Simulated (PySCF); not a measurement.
# SH2: frequency calculation

The run: frequency calculation of SH2, multiplicity 3. Method and program: UKS-based PBE0, S def2-TZVP, H def2-TZVP; non-relativistic Hamiltonian; density fitting (PySCF 2.14.0).

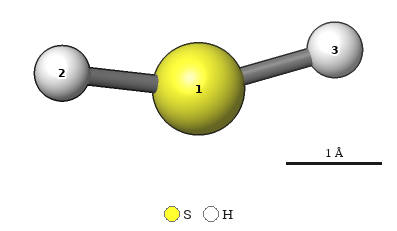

The structure as given in the input (ball-and-stick view, seen at a tilt; atoms are numbered from 1 in the order of the input). Bond lengths as drawn: H–S 1.52 Å.

The input:
```python
from pyscf import gto, scf, dft
mol = gto.M(atom='''
S      0.000000     0.000000    -0.017867
H      1.489319     0.000000     0.283408
H     -1.489319     0.000000     0.283408''',
    basis={'S': 'def2-TZVP', 'H': 'def2-TZVP'},
    charge=0, spin=2)
mf = dft.UKS(mol, xc='PBE0')
mf.grids.atom_grid = (75, 302)
aux = {'S': 'def2-universal-JKFIT', 'H': 'def2-universal-JKFIT'}
mf = mf.density_fit(auxbasis=aux)
mf.conv_tol = 1e-09
mf.diis_space = 10
mf.max_cycle = 60
mf.verbose = 4
mf.kernel()
```

The script is an equivalent of the set-up of the self-consistent field. The run itself was carried out by a driver, which started from the orbitals of the step before it where there was one and computed the further properties.

Launch command:
```bash
OMP_NUM_THREADS=2 python axn.py task.json out
```

Log:
```
init E= -399.106952539102
  alpha nocc = 10  HOMO = -0.218672661516806  LUMO = 0.0799081706457763
  beta  nocc = 8  HOMO = -0.2930066037401  LUMO = -0.169697991057458
  HOMO = -0.218672661517  LUMO = -0.169697991057  gap/eV = 1.33267
cycle= 1 E= -399.106952539102  delta_E= -7.96e-13  |g|= 1.99e-06  |ddm|= 5.54e-06
  alpha nocc = 10  HOMO = -0.21867319081187  LUMO = 0.0799078760462137
  beta  nocc = 8  HOMO = -0.293007428040998  LUMO = -0.169698923060853
  HOMO = -0.218673190812  LUMO = -0.169698923061  gap/eV = 1.33266
Extra cycle  E= -399.106952539103  delta_E= -4.55e-13  |g|= 1.59e-06  |ddm|= 4.23e-06
converged SCF energy = -399.106952539103  <S^2> = 2.0125291  2S+1 = 3.0083412
```

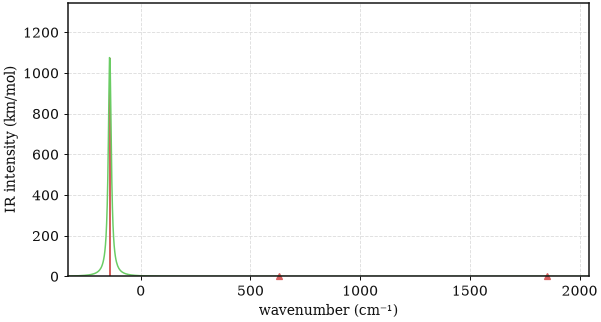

Harmonic infrared spectrum, unscaled: sticks (degenerate modes added up, dark ones marked on the axis) with a Lorentzian envelope of 16 cm⁻¹ full width, scaled to the tallest stick; imaginary modes are drawn at negative wavenumbers. 3 modes from 141i to 1851 cm⁻¹, 1 imaginary beyond 8i (141i cm⁻¹): a first-order saddle point, if the geometry is stationary. The strongest line is at 141i cm⁻¹ (1076 km/mol). All modes, in cm⁻¹ (km/mol): 141i (1076), 628 (1.1), 1851 (2.0).

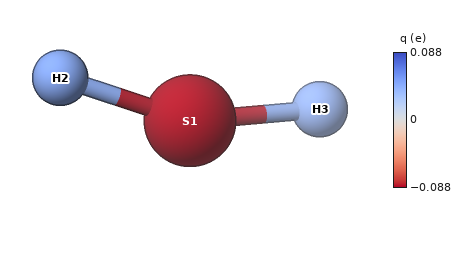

Mulliken charges, as the colour of each atom (ball-and-stick view, seen at a tilt; atoms are numbered from 1 in the order of the input). By element: S −0.08 and H +0.04 e.

Key numbers:

```tsv
quantity	value
outcome	converged
total energy	−399.106953 hartree
⟨S²⟩	2.013
zero-point energy	0.005648 hartree
dipole moment	0.22 D
wavenumbers, lowest and highest	141i and 1851 cm⁻¹
hardware	2 threads of AMD EPYC (Zen 5), 128 GiB of memory available, shared host
wall time	4.9 s (CPU time 10 s)
peak memory	0.56 GiB
```
